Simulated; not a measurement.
# Charge states of Pt_Ga in GaN

Pt on a Ga site (Pt_Ga) in GaN (F4̄3m), in a supercell of 54 atoms. The total energies were computed with r²SCAN. Formation energies are given with chemical potentials of the pure elements. For Ga that is the Ga-rich limit. Other conditions shift all charge states alike, by an amount that depends on the compounds of Pt too. Each straight piece belongs to one charge state, whose charge is the slope; dots mark the transition levels.

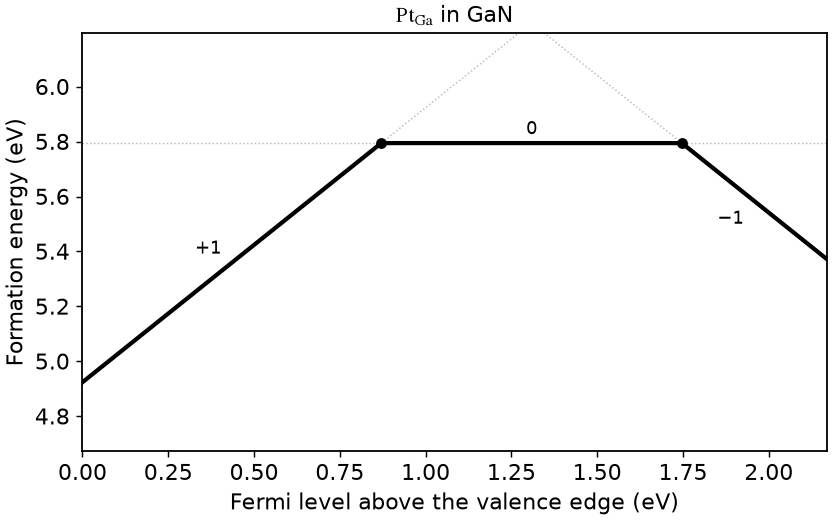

As the Fermi level rises through the gap, the lowest state goes +1 → 0 → −1. The transition levels are ε(+1/0) = 0.87 eV and ε(0/−1) = 1.75 eV, counted from the valence edge.

Charge states from +1 to −1 were run. Charged states carry corrections for the periodic images and the potential's zero, of up to 0.48 eV. The gap is 2.17 eV in r²SCAN, as a rule still less than the measured one. Pt is taken from the pure element. If one of its compounds is more stable under these conditions, the defect costs more, by the same amount in every charge state.

Wall times in the study that this comes from, which may hold more runs than are used here, all on 4 threads of Intel Xeon Platinum 8259CL at 2.50GHz (Skylake/Cascade Lake), shared host:

| run | level | formula | atoms | charge | k-mesh | cutoff | runs | wall time |
| --- | --- | --- | --- | --- | --- | --- | --- | --- |
| relaxation of atoms | r2SCAN | Ga26PtN27 | 54 | -1 | 2×2×2 | 500 eV | 1 | 6.9 min |
| relaxation of atoms | r2SCAN, spin-polarised | Ga26PtN27 | 54 | 0 | 2×2×2 | 500 eV | 1 | 15 min |
| relaxation of atoms | r2SCAN | Ga26PtN27 | 54 | +1 | 2×2×2 | 500 eV | 1 | 6.9 min |
| relaxation of atoms | r2SCAN, spin-polarised | Ga26PtN27 | 54 | +1 | 2×2×2 | 500 eV | 1 | 31 min |
| relaxation of atoms | r2SCAN, spin-polarised | Ga26PtN27 | 54 | -1 | 2×2×2 | 500 eV | 1 | 28 min |
| relaxation of atoms | r2SCAN | GaN | 2 | 0 | 6×6×6 | 500 eV | 1 | 2.4 s |
| SCF, from a saved state | r2SCAN | Ga26PtN27 | 54 | -1 | 2×2×2 | 500 eV | 1 | 56 s |
| SCF, from a saved state | r2SCAN, spin-polarised | Ga26PtN27 | 54 | 0 | 2×2×2 | 500 eV | 4 | 4.3 to 7.6 min each |
| SCF and fields at the nuclei, from a saved state | r2SCAN, spin-polarised | Ga26PtN27 | 54 | 0 | 2×2×2 | 500 eV | 1 | 2.3 min |
| SCF, from a saved state | r2SCAN | Ga26PtN27 | 54 | +1 | 2×2×2 | 500 eV | 1 | 63 s |
| SCF and fields at the nuclei, from a saved state | r2SCAN, spin-polarised | Ga26PtN27 | 54 | +1 | 2×2×2 | 500 eV | 1 | 2.3 min |
| SCF and fields at the nuclei, from a saved state | r2SCAN, spin-polarised | Ga26PtN27 | 54 | -1 | 2×2×2 | 500 eV | 1 | 2 min |
| SCF and bands | r2SCAN | GaN | 2 | 0 | 6×6×6 | 500 eV | 1 | 2.3 s |
| place-levels (post-processing) | r2SCAN | Ga26PtN27 | 54 | 0 | – | – | 1 | 0.88 s |

Each time is that of one step. Some steps read the files of earlier runs, which need not all be listed here.
